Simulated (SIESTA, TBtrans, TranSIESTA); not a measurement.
# Transport through Al chain with one bond drawn out by 0.5 Å

How does Al chain with one bond drawn out by 0.5 Å carry current as the voltage rises? The current runs along the third cell vector; the first and last atoms are layers of the leads.

Method: LDA, numerical atomic orbitals (DZP), PseudoDojo norm-conserving files converted to PSML; Green functions with half-infinite leads, in the first sound run; inputs show where later runs differ, in SIESTA 5.4.2, TranSIESTA 5.4.2 and TBtrans 5.4.2.

**1. Starting point**

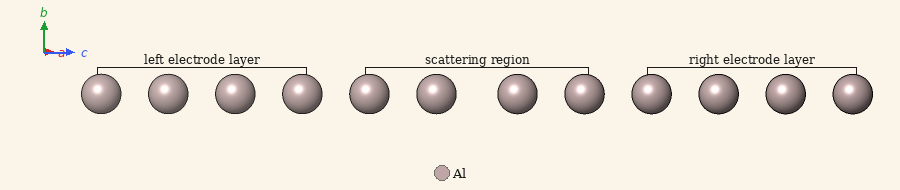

The starting structure, seen from the side, with the c axis across the page (aluminium light grey).

The cell holds 12 atoms: 12 Al. Its edges and angles: a = 9.000 Å, b = 9.000 Å, c = 29.300 Å, α = 90.0°, β = 90.0°, γ = 90.0°. Regions: left electrode layer, 4 atoms (4 Al); scattering region, 4 atoms (4 Al); right electrode layer, 4 atoms (4 Al). Vacuum lies along a and b. The structure's axis is c.

Coordinates:

```
Al
1.0
     9.00000    0.00000    0.00000
     0.00000    9.00000    0.00000
     0.00000    0.00000   29.30000
Al
12
Direct
  0.50000 0.50000 0.04096
  0.50000 0.50000 0.12287
  0.50000 0.50000 0.20478
  0.50000 0.50000 0.28669
  0.50000 0.50000 0.36860
  0.50000 0.50000 0.45051
  0.50000 0.50000 0.54949
  0.50000 0.50000 0.63140
  0.50000 0.50000 0.71331
  0.50000 0.50000 0.79522
  0.50000 0.50000 0.87713
  0.50000 0.50000 0.95904
```

**2. One principal layer of the lead**

The half-infinite leads enter through self-energies, which come from the Hamiltonian of one bulk principal layer. This run also gives the lead's Fermi level, to which the junction is matched.

Input file ELEC.fdf:

```
SystemLabel ELEC
NumberOfAtoms 4
NumberOfSpecies 1
%block ChemicalSpeciesLabel
  1 13 Al
%endblock ChemicalSpeciesLabel
LatticeConstant 1.0 Ang
%block LatticeVectors
  9.000000 0.000000 0.000000
  0.000000 9.000000 0.000000
  0.000000 0.000000 9.600000
%endblock LatticeVectors
AtomicCoordinatesFormat Ang
%block AtomicCoordinatesAndAtomicSpecies
  4.500000 4.500000 1.200000 1
  4.500000 4.500000 3.600000 1
  4.500000 4.500000 6.000000 1
  4.500000 4.500000 8.400000 1
%endblock AtomicCoordinatesAndAtomicSpecies
XC.Functional LDA
XC.Authors PW92
PAO.BasisSize DZP
PAO.EnergyShift 0.01 Ry
PAO.SplitNorm 0.15
Mesh.Cutoff 250 Ry
ElectronicTemperature 300 K
Spin non-polarized
MaxSCFIterations 200
SCF.MustConverge true
SCF.DM.Tolerance 0.0001
SCF.H.Tolerance 0.001 eV
SCF.Mixer.Method Pulay
SCF.Mixer.Weight 0.1
SCF.Mixer.History 10
WriteMullikenPop 1
%block kgrid.MonkhorstPack
  1 0 0 0.0
  0 1 0 0.0
  0 0 32 0.0
%endblock kgrid.MonkhorstPack
Diag.ParallelOverK true
TS.HS.Save true
TS.DE.Save true
```

Command:

```console
OMP_NUM_THREADS=1 mpirun -n 2 siesta ELEC.fdf > main.lead.out
```

The program printed:

```text
[set-up: chosen lines alone; mixer, timer, moment and ruler lines and repeats of a warning are left out throughout]
                           *  WELCOME TO SIESTA  *
reinit: Reading from file ELEC.fdf
reinit: System Label: ELEC
%block PAO.Basis                 # Define Basis set
# WARNING: This information might be incomplete!
Al                    2                    # Species label, number of l-shells
 n=3   0   2                         # n, l, Nzeta
   6.130      4.449
   1.000      1.000
 n=3   1   2 P   1                   # n, l, Nzeta, Polarization, NzetaPol
   7.953      5.877
   1.000      1.000
%endblock PAO.Basis
siesta: System type = chain
initatomlists: Number of atoms, orbitals, and projectors:      4    52    72
redata: Spin configuration                          = none
redata: Mesh Cutoff                                 =   250.0000 Ry
redata: Max. number of SCF Iter                     =      200
Total number of electrons:    12.000000
siesta: k-grid: Number of k-points = 17
Attempting to read DM from file... Failed...
InitMesh: MESH = 90 x 90 x 96 = 777600
InitMesh: Mesh cutoff (required, used) =   250.000   276.377 Ry
[...]
iscf     Eharris(eV)        E_KS(eV)     FreeEng(eV)     dDmax    Ef(eV) dHmax(eV)
   scf:    1     -247.430756     -247.568925     -247.580731  1.615590 -4.057008  0.469403
   scf:    2     -247.584658     -247.576867     -247.588668  0.003038 -4.044946  0.397197
   scf:    3     -247.618610     -247.599872     -247.611649  0.015789 -3.986651  0.035659
   scf:    4     -247.601614     -247.600798     -247.612572  0.002006 -4.028728  0.014755
   scf:    5     -247.600791     -247.600801     -247.612573  0.001248 -4.017988  0.012392
   scf:    6     -247.600817     -247.600810     -247.612583  0.000647 -4.022481  0.000006
mix: Pulay -- inversion failed, > SVD [rank/size] 3 / 5
   scf:    7     -247.600810     -247.600810     -247.612583  0.000001 -4.022484  0.000001
SCF Convergence by DM+H criterion
max |DM_out - DM_in|         :     0.0000005725
max |H_out - H_in|      (eV) :     0.0000005336
SCF cycle converged after 7 iterations
[...]
siesta: E_KS(eV) =             -247.6008
[...]
Max    0.000000    constrained
[...]
siesta: Final energy (eV):
siesta:  Band Struct. =     -84.514126
siesta:       Kinetic =      80.569819
siesta:       Hartree =     147.145858
siesta:         Edftu =       0.000000
siesta:       Eso     =       0.000000
siesta:    Ext. field =       0.000000
siesta:         Exch. =     -91.437646
siesta:         Corr. =     -17.741678
siesta:     Bulk bias =       0.000000
siesta:   Exch.-corr. =    -109.179324
siesta:  Ion-electron =    -356.360973
siesta:       Ion-ion =      -9.776191
siesta:       Ekinion =       0.000000
siesta: D3 dispersion =       0.000000
siesta:         Total =    -247.600810
siesta:         Fermi =      -4.022484
[...]
WARNING: BASIS_ENTHALPY and BASIS_HARRIS_ENTHALPY files are deprecated. They will be removed in future releases.
[...]
Mulliken Atomic Populations:
Atom #   charge [q] valence [e]  Species
     1    -0.000000    3.000000  Al
     2     0.000000    3.000000  Al
     3    -0.000000    3.000000  Al
     4     0.000000    3.000000  Al
--------------------
 Total    -0.000000
[...]
Job completed
Job completed
```

The job ended after 3.7 s (2 MPI ranks of Arm Neoverse V2, shared host; peak memory 0.44 GiB).

This step gave:

- free energy: -247.6126 eV
- Fermi energy: -4.022 eV
- orbitals: 52
- largest coupling past the next principal layer: 0 eV

SIESTA lists orbital radii in bohr. The longest on the lead's atoms, 7.95 bohr, is 4.21 Å, so two such orbitals overlap up to 8.42 Å; the nearest atoms of layers two apart are 12.00 Å apart. The projectors of the pseudopotentials let the Hamiltonian reach a little farther than the overlap.

The open system couples each principal layer to its neighbours alone. The stored Hamiltonian has no element past the next layer.

**3. Self-consistent junction, 0 V**

This step: LDA, numerical atomic orbitals (DZP), PseudoDojo norm-conserving files converted to PSML; open system by non-equilibrium Green functions (TranSIESTA 5.4.2).

Now the junction itself. A periodic cycle gives a start, then the density is found from Green functions with open boundaries, summed on a complex contour that starts below the deepest valence shell.

Input file DEV.fdf:

```
SystemLabel DEV
NumberOfAtoms 12
NumberOfSpecies 1
%block ChemicalSpeciesLabel
  1 13 Al
%endblock ChemicalSpeciesLabel
LatticeConstant 1.0 Ang
%block LatticeVectors
  9.000000 0.000000 0.000000
  0.000000 9.000000 0.000000
  0.000000 0.000000 29.300000
%endblock LatticeVectors
AtomicCoordinatesFormat Ang
%block AtomicCoordinatesAndAtomicSpecies
  4.500000 4.500000 1.200000 1
  4.500000 4.500000 3.600000 1
  4.500000 4.500000 6.000000 1
  4.500000 4.500000 8.400000 1
  4.500000 4.500000 10.800000 1
  4.500000 4.500000 13.200000 1
  4.500000 4.500000 16.100000 1
  4.500000 4.500000 18.500000 1
  4.500000 4.500000 20.900000 1
  4.500000 4.500000 23.300000 1
  4.500000 4.500000 25.700000 1
  4.500000 4.500000 28.100000 1
%endblock AtomicCoordinatesAndAtomicSpecies
XC.Functional LDA
XC.Authors PW92
PAO.BasisSize DZP
PAO.EnergyShift 0.01 Ry
PAO.SplitNorm 0.15
Mesh.Cutoff 250 Ry
ElectronicTemperature 300 K
Spin non-polarized
MaxSCFIterations 200
SCF.MustConverge true
SCF.DM.Tolerance 0.002
SCF.H.Tolerance 0.03 eV
TS.SCF.DM.Tolerance 0.0001
TS.SCF.H.Tolerance 2.205e-04 Ry
SCF.Mixer.Method Pulay
SCF.Mixer.Weight 0.1
SCF.Mixer.History 10
WriteMullikenPop 1
%block kgrid.MonkhorstPack
  1 0 0 0.0
  0 1 0 0.0
  0 0 6 0.0
%endblock kgrid.MonkhorstPack
%block TS.Elecs
  Left
  Right
%endblock TS.Elecs
%block TS.Elec.Left
  HS ELEC.TSHS
  DM-init bulk
  chemical-potential Left
  semi-inf-direction -A3
  electrode-position 1
  bulk true
  Eta 0.0001 eV
  Out-of-core true
  tbt.Out-of-core false
%endblock TS.Elec.Left
%block TS.Elec.Right
  HS ELEC.TSHS
  DM-init bulk
  chemical-potential Right
  semi-inf-direction +A3
  electrode-position end -1
  bulk true
  Eta 0.0001 eV
  Out-of-core true
  tbt.Out-of-core false
%endblock TS.Elec.Right
%block TS.ChemPots
  Left
  Right
%endblock TS.ChemPots
%block TS.ChemPot.Left
  mu V/2
  contour.eq
    begin
      C-Left
      T-Left
    end
%endblock TS.ChemPot.Left
%block TS.Contour.C-Left
  part circle
  from -30.0 eV + V/2 to -10 kT + V/2
  points 25
  method g-legendre
%endblock TS.Contour.C-Left
%block TS.Contour.T-Left
  part tail
  from prev to inf
  points 10
  method g-fermi
%endblock TS.Contour.T-Left
%block TS.ChemPot.Right
  mu -V/2
  contour.eq
    begin
      C-Right
      T-Right
    end
%endblock TS.ChemPot.Right
%block TS.Contour.C-Right
  part circle
  from -30.0 eV - V/2 to -10 kT - V/2
  points 25
  method g-legendre
%endblock TS.Contour.C-Right
%block TS.Contour.T-Right
  part tail
  from prev to inf
  points 10
  method g-fermi
%endblock TS.Contour.T-Right
TS.Elecs.Neglect.Principal true
TS.Contours.Eq.Pole 2.5 eV
%block TS.Contours.nEq
  neq
%endblock TS.Contours.nEq
%block TS.Contour.nEq.neq
  part line
  from -|V|/2 - 5 kT to |V|/2 + 5 kT
  delta 0.02 eV
  method mid-rule
%endblock TS.Contour.nEq.neq
SaveElectrostaticPotential true
DM.UseSaveDM true
SolutionMethod transiesta
TS.Voltage 0 eV
TS.SCF.dQ.Converge false
TS.Contours.nEq.Eta 0.005 eV
```

Command:

```console
OMP_NUM_THREADS=1 mpirun -n 2 siesta DEV.fdf > main.scf0.out
```

The program printed:

```text
[set-up: chosen lines alone; mixer, timer, moment and ruler lines and repeats of a warning are left out throughout]
                           *  WELCOME TO SIESTA  *
reinit: Reading from file DEV.fdf
reinit: System Label: DEV
# WARNING: This information might be incomplete!
siesta: System type = chain
initatomlists: Number of atoms, orbitals, and projectors:     12   156   216
redata: Spin configuration                          = none
redata: Mesh Cutoff                                 =   250.0000 Ry
redata: Max. number of SCF Iter                     =      200
Total number of electrons:    36.000000
siesta: k-grid: Number of k-points = 4
ts: Voltage                                         =    0.0000 Volts
ts: Electronic temperature                          =  300.000000 K
ts: Solution method                                 =    BTD
ts:           >> Electrodes <<
ts: >> Left
ts:   Semi-infinite direction for electrode         = negative wrt. E3
ts:   Chemical shift                                =    0.000000 eV
ts:   Electronic temperature                        =  300.000000 K
ts:   Bulk H, S in electrode region                 =    T
ts: >> Right
ts:   Semi-infinite direction for electrode         = positive wrt. E3
ts:   Chemical shift                                =    0.000000 eV
ts:   Electronic temperature                        =  300.000000 K
ts:   Bulk H, S in electrode region                 =    T
ts:            >> Residual contour <<
ts:    Number of poles                              =   16
ts:          >> Equilibrium contour <<
 Left principal cell is perfect!
 Right principal cell is perfect!
Attempting to read DM, EDM from TSDE file... Failed...
Attempting to read DM from file... Failed...
transiesta: Initialization run using siesta
InitMesh: MESH = 90 x 90 x 288 = 2332800
InitMesh: Mesh cutoff (required, used) =   250.000   267.025 Ry
[...]
iscf     Eharris(eV)        E_KS(eV)     FreeEng(eV)     dDmax    Ef(eV) dHmax(eV)
   scf:    1     -731.154000     -738.555156     -738.570589  1.624561 -3.990203  9.464323
   scf:    2     -683.522601     -726.344977     -726.383875  0.234061 -4.262513 20.576241
   scf:    3     -743.854931     -742.070668     -742.106569  0.112362 -4.071218  1.029608
   scf:    4     -742.163616     -742.157294     -742.193196  0.009941 -4.066416  0.413972
   scf:    5     -742.179499     -742.175541     -742.210921  0.005628 -4.065977  0.538261
   scf:    6     -742.220670     -742.205185     -742.240592  0.004736 -4.060306  0.120169
   scf:    7     -742.217796     -742.216474     -742.250981  0.006438 -4.081877  0.181633
   scf:    8     -742.167609     -742.196123     -742.229546  0.004522 -4.082353  0.499912
   scf:    9     -742.129407     -742.202360     -742.238577  0.013353 -4.110428  0.545895
   scf:   10     -742.124653     -742.178365     -742.212925  0.015011 -4.108824  1.127617
   scf:   11     -742.226100     -742.221177     -742.256375  0.012105 -4.118993  0.046016
   scf:   12     -742.221094     -742.221142     -742.256376  0.000176 -4.119232  0.046441
   scf:   13     -742.221234     -742.221193     -742.256411  0.000086 -4.119209  0.032840
   scf:   14     -742.221214     -742.221222     -742.256462  0.000269 -4.119589  0.002851
SCF Convergence by DM+H criterion
max |DM_out - DM_in|         :     0.0002690038
max |H_out - H_in|      (eV) :     0.0028505174
SCF cycle converged after 14 iterations
[...]
*  WELCOME TO TRANSIESTA  *
[...]
transiesta: Initializing bulk DM in electrodes.
[...]
transiesta: Charge distribution, target =     36.00000
Total charge                  [Q]  :     35.99817
Device                        [D]  :     10.68538
Left                          [E1] :    10.71490
Left                 / device [C1] :     1.29894
Right                         [E2] :    10.71490
Right                / device [C2] :     1.29895
Other                         [O]  :      1.28510
Excess charge                [dQ]  : -1.83491E-03
ts-q:         D        E1        C1        E2        C2         dQ
ts-q:    10.621    10.715     1.300    10.715     1.300 -0.637E-01
[...]
iscf     Eharris(eV)        E_KS(eV)     FreeEng(eV)     dDmax    Ef(eV) dHmax(eV)
ts-scf:    1     -997.452495     -998.195577     -998.195577  0.028166 -4.119589  0.362725
ts-q:    10.786    10.715     1.329    10.715     1.329  0.160E+00
ts-scf:    2    -1000.999899     -999.651103     -999.651103  0.027895 -4.119589  0.854729
ts-q:    10.631    10.715     1.317    10.715     1.317 -0.198E-01
ts-scf:    3     -997.735735     -998.729485     -998.729485  0.011730 -4.119589  0.219130
ts-q:    10.661    10.715     1.316    10.715     1.316  0.823E-02
ts-scf:    4     -998.953444     -998.840905     -998.840905  0.003093 -4.119589  0.070790
ts-q:    10.660    10.715     1.315    10.715     1.317  0.711E-02
ts-scf:    5     -998.867213     -998.854266     -998.854266  0.002171 -4.119589  0.079174
ts-q:    10.661    10.715     1.316    10.715     1.315  0.643E-02
ts-scf:    6     -998.885976     -998.870297     -998.870297  0.002232 -4.119589  0.047149
ts-q:    10.664    10.715     1.314    10.715     1.314  0.707E-02
ts-scf:    7     -998.860635     -998.865452     -998.865452  0.002303 -4.119589  0.033722
ts-q:    10.641    10.715     1.310    10.715     1.310 -0.240E-01
ts-scf:    8     -998.422682     -998.647244     -998.647244  0.004692 -4.119589  0.114163
ts-q:    10.665    10.715     1.315    10.715     1.315  0.936E-02
ts-scf:    9     -999.123030     -998.884057     -998.884057  0.005166 -4.119589  0.040406
ts-q:    10.662    10.715     1.314    10.715     1.314  0.531E-02
ts-scf:   10     -998.826831     -998.855683     -998.855683  0.000623 -4.119589  0.021586
ts-q:    10.658    10.715     1.314    10.715     1.314 -0.128E-03
ts-scf:   11     -998.777106     -998.816746     -998.816746  0.000888 -4.119589  0.003756
ts-q:    10.658    10.715     1.314    10.715     1.314  0.399E-03
ts-scf:   12     -998.825662     -998.821172     -998.821172  0.000114 -4.119589  0.002127
ts-q:    10.658    10.715     1.314    10.715     1.314  0.682E-03
ts-scf:   13     -998.824287     -998.822713     -998.822713  0.000029 -4.119589  0.000072
SCF Convergence by DM+H criterion
max |DM_out - DM_in|         :     0.0000291771
max |H_out - H_in|      (eV) :     0.0000722326
     Q(TS) - Q(dev)          :     0.0006817704
SCF cycle converged after 13 iterations
[...]
siesta: E_KS(eV) =             -742.2425
[...]
Max    1.794746    constrained
[...]
Max    1.794746    constrained
[...]
transiesta: Charge distribution, target =     36.00000
Total charge                  [Q]  :     36.00068
Device                        [D]  :     10.65823
Left                          [E1] :    10.71490
Left                 / device [C1] :     1.31377
Right                         [E2] :    10.71490
Right                / device [C2] :     1.31378
Other                         [O]  :      1.28510
Excess charge                [dQ]  :  6.81770E-04
[...]
siesta: Final energy (eV):
siesta:  Band Struct. =    -256.546138
siesta:       Kinetic =     239.517678
siesta:       Hartree =     430.004849
siesta:         Edftu =       0.000000
siesta:       Eso     =       0.000000
siesta:    Ext. field =       0.000000
siesta:         Exch. =    -272.881334
siesta:         Corr. =     -53.087797
siesta:     Bulk bias =       0.000000
siesta:   Exch.-corr. =    -325.969130
siesta:  Ion-electron =   -1048.954352
siesta:       Ion-ion =     -36.841506
siesta:       Ekinion =       0.000000
siesta: D3 dispersion =       0.000000
siesta:         Total =    -742.242461
ts:         E-dN  =       0.000000
ts:     Band Stru =     -97.223341
ts:       Kinetic =      83.882631
ts:      Ion-elec =   -1149.899556
ts:         Total =    -998.822713
siesta:         Fermi =      -4.119589
siesta: Atomic forces (eV/Ang):
siesta:      1    0.000000   -0.000000   -0.000113
siesta:      2   -0.000000   -0.000000   -0.000873
siesta:      3   -0.000000   -0.000000    0.036753
siesta:      4   -0.000000    0.000000    0.028210
siesta:      5    0.000000    0.000000   -0.176858
siesta:      6    0.000000    0.000000    1.794741
siesta:      7   -0.000000   -0.000000   -1.794746
siesta:      8   -0.000000    0.000000    0.176856
siesta:      9    0.000000    0.000000   -0.028210
siesta:     10    0.000000   -0.000000   -0.036750
siesta:     11   -0.000000   -0.000000    0.000875
siesta:     12   -0.000000   -0.000000    0.000115
siesta: ----------------------------------------
siesta:    Tot   -0.000000   -0.000000   -0.000000
[...]
WARNING: BASIS_ENTHALPY and BASIS_HARRIS_ENTHALPY files are deprecated. They will be removed in future releases.
[...]
Mulliken Atomic Populations:
Atom #   charge [q] valence [e]  Species
     1    -0.000000    3.000000  Al
     2     0.000000    3.000000  Al
     3    -0.000708    3.000708  Al
     4    -0.013630    3.013630  Al
     5     0.005271    2.994729  Al
     6     0.008726    2.991274  Al
     7     0.008725    2.991275  Al
     8     0.005271    2.994729  Al
     9    -0.013630    3.013630  Al
    10    -0.000708    3.000708  Al
    11     0.000000    3.000000  Al
    12     0.000000    3.000000  Al
--------------------
 Total    -0.000682
[...]
dhscf: Vacuum level (max, mean) =   -0.087800   -0.124635 eV
[...]
Job completed
Job completed
```

Run time: 24 s. Hardware: 2 MPI ranks; peak memory 0.75 GiB.

This step gave:

| Property | Result |
| --- | --- |
| orbitals | 156 |
| excess charge of the open region | 6.82e-4 e |

The open region is not held to a fixed charge; it ends 6.8e-4 electron over neutrality, which is small. The largest force on an atom between the electrode layers and over 3 Å from them is 1.8 eV/Å, so this geometry lies well off its minimum at this level.

(Part 1 of 4 ends here.)

[Logs are printed without paths, hosts, clocks, repeated set-up lines and the standing remarks that a program may print on its own settings, such as how far it seeks lower states.]

[Hosts, paths, dates, database ids (printed as entryN), source tags and the programs' standing remarks are cut or masked in the printed files.]

[The hand estimate by Mott's formula is printed only where it lies within 25 % of the full integral.]
